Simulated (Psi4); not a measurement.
# GeSiH5Cl (SMILES [SiH3][GeH2][Cl]): SVWN5/def2-SVP

Aim: the vertical singlet–triplet gap of GeSiH5Cl at SVWN5/def2-SVP, from 2 runs. Input form: a Python script.

The calculation is run with Psi4 1.11.

## (1) The structure to begin with

The species is GeSiH5Cl (8 atoms), meant as a singlet with charge 0. As SMILES, `[SiH3][GeH2][Cl]`. The coordinates come from a PBE0-D4/def2-TZVP relaxation.

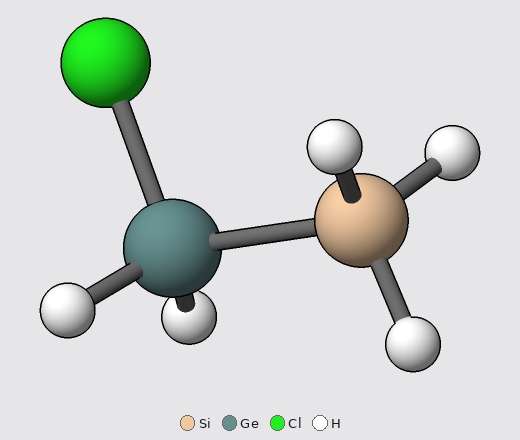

The structure, seen from a chosen angle (silicon light orange, germanium teal, chlorine green, hydrogen white).

## (2) The energy at SVWN5/def2-SVP

File run.py:

```python
import psi4

psi4.set_memory('2200 MB')
psi4.set_num_threads(1)
psi4.core.set_output_file('output.dat', False)

molecule = psi4.geometry("""
0 1
Si    -1.63196748     1.56337042    -0.57164215
Ge     1.39518480    -1.66673844     0.22374357
Cl     3.70972136    -0.34714269     3.33763428
H     -3.29738311     0.78650401    -2.69720610
H     -0.28308097     3.92817370    -1.24514054
H     -3.17190530     1.95700037     1.73892598
H      3.21839256    -2.14521710    -1.98648010
H      0.23545988    -4.18366467     1.09452937
units au
symmetry c1
""")

psi4.set_options({
    'basis': 'def2-SVP',
    'puream': True,
    'e_convergence': 1e-09,
    'd_convergence': 1e-08,
    'scf_type': 'pk',
    'dft_radial_points': 99,
    'dft_spherical_points': 590,
})

energy_value, wavefunction = psi4.energy('scf', dft_functional={"name": "SVWN5", "x_functionals": {"LDA_X": {}}, "c_functionals": {"LDA_C_VWN": {}}}, return_wfn=True)
psi4.oeprop(wavefunction, 'QUADRUPOLE', 'MAYER_INDICES', 'MULLIKEN_CHARGES', title='SCF')
print(f'scf energy: {energy_value:.10f} Eh')
```

Command:

```sh
$ python run.py
```

output.dat:

```text
=> Loading Basis Set <=

    Name: DEF2-SVP
    Role: ORBITAL
    Keyword: BASIS

         ---------------------------------------------------------
                                   SCF
                              RKS Reference
                        1 Threads,   2098 MiB Core
         ---------------------------------------------------------

  ==> Geometry <==

    Molecular point group: c1
    Full point group: C1

    Geometry (in Bohr), charge = 0, multiplicity = 1:

       Center              X                  Y                   Z               Mass
    ------------   -----------------  -----------------  -----------------  -----------------
         SI          -2.927730412298     2.206490648718    -1.375978685325    27.976926534650
         GE           0.099421867702    -1.023618211282    -0.580592965325    73.921177761000
         CL           2.413958427702     0.295977538718     2.533297744675    34.968852682000
         H           -4.593146042298     1.429624238718    -3.501542635325     1.007825032230
         H           -1.578843902298     4.571293928718    -2.049477075325     1.007825032230
         H           -4.467668232298     2.600120598718     0.934589444675     1.007825032230
         H            1.922629627702    -1.502096871282    -2.790816635325     1.007825032230
         H           -1.060303052298    -3.540544441282     0.290192834675     1.007825032230

  Running in c1 symmetry.

  Rotational constants: A =      0.21511  B =      0.07301  C =      0.05677 [cm^-1]
  Rotational constants: A =   6448.78988  B =   2188.92761  C =   1702.07100 [MHz]
  Nuclear repulsion =  338.365643360099853

  Charge       = 0
  Multiplicity = 1
  Electrons    = 68
  Nalpha       = 34
  Nbeta        = 34

  ==> Algorithm <==

  SCF Algorithm Type is PK.
  DIIS enabled.
  MOM disabled.
  Fractional occupation disabled.
  Guess Type is SAD.
  Energy threshold   = 1.00e-09
  Density threshold  = 1.00e-08
  Integral threshold = 1.00e-12

  ==> Primary Basis <==

  Basis Set: DEF2-SVP
    Blend: DEF2-SVP
    Number of shells: 43
    Number of basis functions: 93
    Number of Cartesian functions: 98
    Spherical Harmonics?: true
    Max angular momentum: 2

  ==> DFT Potential <==

   => LibXC <=

    Version 7.1.2

   => Composite Functional: SVWN5 <=

    Slater exchange
    Vosko, Wilk & Nusair (VWN5)

    Deriv               =              1
    GGA                 =          FALSE
    Meta                =          FALSE

    Exchange Hybrid     =          FALSE
    MP2 Hybrid          =          FALSE

   => Exchange Functionals <=

    1.0000         XC_LDA_X

   => Correlation Functionals <=

    1.0000     XC_LDA_C_VWN

   => LibXC Density Thresholds  <==

    XC_LDA_C_VWN:  1.00E-15
    XC_LDA_X:  1.00E-15

   => Molecular Quadrature <=

    Radial Scheme          =       TREUTLER
    Pruning Scheme         =           NONE
    Nuclear Scheme         =       TREUTLER

    Blocking Scheme        =         OCTREE
    BS radius alpha        =              1
    Pruning alpha          =              1
    Radial Points          =             99
    Spherical Points       =            590
    Total Points           =         440796
    Total Blocks           =           3153
    Max Points             =            256
    Max Functions          =             91
    Weights Tolerance      =       1.00E-15

  ==> Integral Setup <==

  Using in-core PK algorithm.
   Calculation information:
      Number of atoms:                   8
      Number of AO shells:              43
      Number of primitives:             91
      Number of atomic orbitals:        98
      Number of basis functions:        93

      Integral cutoff                 1.00e-12
      Number of threads:                 1

  Performing in-core PK
  Using 19110012 doubles for integral storage.
  We computed 378655 shell quartets total.
  Whereas there are 447931 unique shell quartets.

  ==> DiskJK: Disk-Based J/K Matrices <==

    J tasked:                  Yes
    K tasked:                   No
    wK tasked:                  No
    Memory [MiB]:             1367
    Schwarz Cutoff:          1E-12

  Cached 100.0% of DFT collocation blocks in 0.202 [GiB].

  Minimum eigenvalue in the overlap matrix is 5.1052240700E-03.
  Reciprocal condition number of the overlap matrix is 1.1648481231E-03.
    Using symmetric orthogonalization.

  ==> Pre-Iterations <==

  SCF Guess: Superposition of Atomic Densities via on-the-fly atomic UHF (no occupation information).

   -------------------------
    Irrep   Nso     Nmo
   -------------------------
     A         93      93
   -------------------------
    Total      93      93
   -------------------------

  ==> Iterations <==

                        Total Energy        Delta E     RMS |[F,P]|

   @RKS iter SAD: -2820.19485260694455   -2.82019e+03   0.00000e+00
   @RKS iter   1: -2821.77567079723622   -1.58082e+00   2.70848e-02 DIIS/ADIIS
   @RKS iter   2: -2802.99336579423061    1.87823e+01   1.16295e-01 ADIIS
   @RKS iter   3: -2822.24816392296998   -1.92548e+01   2.66479e-02 DIIS/ADIIS
   @RKS iter   4: -2823.38033532686723   -1.13217e+00   1.75386e-03 DIIS/ADIIS
   @RKS iter   5: -2823.38234947681576   -2.01415e-03   1.25244e-03 DIIS/ADIIS
   @RKS iter   6: -2823.39089787497551   -8.54840e-03   1.77100e-04 DIIS/ADIIS
   @RKS iter   7: -2823.39110138657952   -2.03512e-04   4.64300e-05 DIIS
   @RKS iter   8: -2823.39111373213291   -1.23456e-05   7.88168e-06 DIIS
   @RKS iter   9: -2823.39111398623072   -2.54098e-07   1.55042e-06 DIIS
   @RKS iter  10: -2823.39111400137381   -1.51431e-08   3.92975e-07 DIIS
   @RKS iter  11: -2823.39111400233287   -9.59062e-10   6.04648e-08 DIIS
   @RKS iter  12: -2823.39111400234560   -1.27329e-11   1.67739e-08 DIIS
   @RKS iter  13: -2823.39111400234560    0.00000e+00   2.32845e-09 DIIS
  Energy and wave function converged.

  ==> Post-Iterations <==

   Electrons on quadrature grid:
      Ntotal   =   68.0000016778 ; deviation = 1.678e-06

    Orbital Energies [Eh]
    ---------------------

    Doubly Occupied:

       1A   -396.297479     2A   -100.256356     3A    -65.109447
       4A    -49.094882     5A    -43.779338     6A    -43.777957
       7A    -43.777899     8A     -9.119205     9A     -6.984295
      10A     -6.975447    11A     -6.975404    12A     -5.967209
      13A     -5.034570    14A     -4.206143    15A     -4.201210
      16A     -4.201044    17A     -3.478835    18A     -3.478020
      19A     -3.477884    20A     -1.130798    21A     -1.127615
      22A     -1.127369    23A     -1.124604    24A     -1.123756
      25A     -0.730305    26A     -0.532788    27A     -0.473996
      28A     -0.344040    29A     -0.342916    30A     -0.320301
      31A     -0.316304    32A     -0.304561    33A     -0.262314
      34A     -0.251116

    Virtual:

      35A     -0.055509    36A     -0.024911    37A     -0.018691
      38A      0.022249    39A      0.024663    40A      0.031928
      41A      0.052172    42A      0.154587    43A      0.222891
      44A      0.234921    45A      0.236326    46A      0.255947
      47A      0.268761    48A      0.282005    49A      0.286852
      50A      0.293652    51A      0.388162    52A      0.429241
      53A      0.437518    54A      0.448554    55A      0.461809
      56A      0.501427    57A      0.509091    58A      0.512317
      59A      0.550580    60A      0.591990    61A      0.680099
      62A      0.706581    63A      0.748008    64A      0.753265
      65A      0.778008    66A      0.813286    67A      0.820249
      68A      0.865652    69A      0.880236    70A      0.921215
      71A      0.921285    72A      0.941188    73A      1.222506
      74A      1.298123    75A      1.375827    76A      1.429254
      77A      1.431619    78A      1.526597    79A      1.554613
      80A      1.569396    81A      1.644475    82A      1.644965
      83A      1.649462    84A      1.810311    85A      1.834303
      86A      1.897813    87A      2.107395    88A      2.114099
      89A      2.336733    90A      2.359943    91A      2.469208
      92A      2.497425    93A      2.569070

    Final Occupation by Irrep:
              A
    DOCC [    34 ]
    NA   [    34 ]
    NB   [    34 ]

  @RKS Final Energy: -2823.39111400234560

   => Energetics <=

    Nuclear Repulsion Energy =            338.3656433600998525
    One-Electron Energy =               -4608.0858009995408793
    Two-Electron Energy =                1570.4490678142187789
    DFT Exchange-Correlation Energy =    -124.1200241771233976
    Empirical Dispersion Energy =           0.0000000000000000
    VV10 Nonlocal Energy =                  0.0000000000000000
    Total Energy =                      -2823.3911140023456028

Computation Completed

Properties will be evaluated at   0.000000,   0.000000,   0.000000 [a0]

Properties computed using the SCF density matrix

 Multipole Moments:

 ------------------------------------------------------------------------------------
     Multipole            Electronic (a.u.)      Nuclear  (a.u.)        Total (a.u.)
 ------------------------------------------------------------------------------------

 L = 1.  Multiply by 2.5417464519 to convert [e a0] to [Debye]
 Dipole X            :          6.0567096           -6.5467643           -0.4900548
 Dipole Y            :         -6.8283437            6.7251019           -0.1032417
 Dipole Z            :          1.3510540           -1.8936689           -0.5426149
 Magnitude           :                                                    0.7384060

 ------------------------------------------------------------------------------------

	total time  =         12 seconds =       0.20 minutes

Properties will be evaluated at   0.000000,   0.000000,   0.000000 [a0]

Properties computed using the SCF density matrix

 Multipole Moments:

 ------------------------------------------------------------------------------------
     Multipole            Electronic (a.u.)      Nuclear  (a.u.)        Total (a.u.)
 ------------------------------------------------------------------------------------

 L = 1.  Multiply by 2.5417464519 to convert [e a0] to [Debye]
 Dipole X            :          6.0567096           -6.5467643           -0.4900548
 Dipole Y            :         -6.8283437            6.7251019           -0.1032417
 Dipole Z            :          1.3510540           -1.8936689           -0.5426149
 Magnitude           :                                                    0.7384060

 L = 2.  Multiply by 1.3450342976 to convert [e a0^2] to [Debye ang]
 Quadrupole XX       :       -302.6853221          267.7516510          -34.9336710
 Quadrupole XY       :        106.0018314         -106.0848954           -0.0830640
 Quadrupole XZ       :       -168.6963815          167.9815175           -0.7148640
 Quadrupole YY       :       -181.6244870          147.6720062          -33.9524808
 Quadrupole YZ       :         19.6388084          -19.5207842            0.1180242
 Quadrupole ZZ       :       -206.4667234          171.5999057          -34.8668176
 Traceless XX        :        -72.4264779           72.0771301           -0.3493479
 Traceless YY        :         48.6343572          -48.0025148            0.6318424
 Traceless ZZ        :         23.7921208          -24.0746153           -0.2824945

 ------------------------------------------------------------------------------------
  Mulliken Charges: (a.u.)
   Center  Symbol    Alpha    Beta     Spin     Total
       1    SI     6.97727  6.97727  0.00000  0.04547
       2    GE    15.91066 15.91066  0.00000  0.17869
       3    CL     8.60523  8.60523  0.00000 -0.21046
       4     H     0.50586  0.50586  0.00000 -0.01173
       5     H     0.49883  0.49883  0.00000  0.00234
       6     H     0.49883  0.49883  0.00000  0.00235
       7     H     0.50167  0.50167  0.00000 -0.00333
       8     H     0.50166  0.50166  0.00000 -0.00332

   Total alpha = 34.00000, Total beta = 34.00000, Total charge =  0.00000

  Mayer Bond Indices:

  Irrep: 1 Size: 8 x 8

                 1                   2                   3                   4                   5

    1     0.00000000000000     0.94531910911044     0.04965694094946     0.93708771977084     0.95120919421595
    2     0.94531910911044     0.00000000000000     1.08453906573999     0.01365922897571     0.01187032384745
    3     0.04965694094946     1.08453906573999     0.00000000000000     0.01471600353592    -0.00043708300872
    4     0.93708771977084     0.01365922897571     0.01471600353592     0.00000000000000     0.00600834613507
    5     0.95120919421595     0.01187032384745    -0.00043708300872     0.00600834613507     0.00000000000000
    6     0.95121298366972     0.01186927851771    -0.00043641309016     0.00601078763440     0.00626165798493
    7     0.02627087662714     0.90167106573968     0.02379182614875     0.00025399597815    -0.00005804072277
    8     0.02627783102892     0.90166254174862     0.02379630451130     0.00025373249445     0.00749097150800

                 6                   7                   8

    1     0.95121298366972     0.02627087662714     0.02627783102892
    2     0.01186927851771     0.90167106573968     0.90166254174862
    3    -0.00043641309016     0.02379182614875     0.02379630451130
    4     0.00601078763440     0.00025399597815     0.00025373249445
    5     0.00626165798493    -0.00005804072277     0.00749097150800
    6     0.00000000000000     0.00749030141979    -0.00005831268465
    7     0.00749030141979     0.00000000000000     0.01626762914532
    8    -0.00005831268465     0.01626762914532     0.00000000000000

  Atomic Valences:

 #  #
 Irrep: 1
      1:    3.887034655372477
      2:    3.870590613679613
      3:    1.195626644786538
      4:    0.977989814524547
      5:    0.982345369959920
      6:    0.982350283451738
      7:    0.975687654336066
      8:    0.975690697751962
```

Standard output:

```text
scf energy: -2823.3911140023 Eh
```

Run time: 13 s. Hardware: 1 thread of AMD EPYC 7R43 (Zen 3), shared host; peak memory 0.6 GiB.

[end of part 1 of 2]
